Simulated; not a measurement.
# Structure: 1T-CoCl₂ monolayer

1T-CoCl₂ monolayer; a = 3.391 Å in the plane. This is the relaxed structure, by PBE with D3(BJ) dispersion.

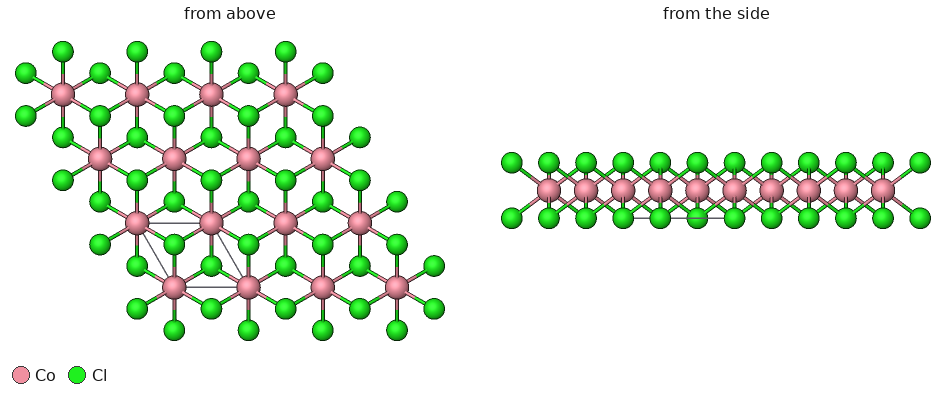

From bottom to top the planes hold Cl, Co, Cl, and the layer measures 2.54 Å from the lowest to the highest nuclei. Each Co has six Cl neighbours, 2.33 Å away, at the corners of an octahedron. Seen from above, the upper and lower neighbours of Co show at different places, turned by about 60°, which tells the octahedron from a prism.

Measured cost: 80 s on 2 threads of Arm Neoverse V1, shared host (cell relaxation, PBE-D3(BJ), spin-polarised, CoCl2, 3 atoms, k-mesh 12×12×1, cutoff 420 eV).
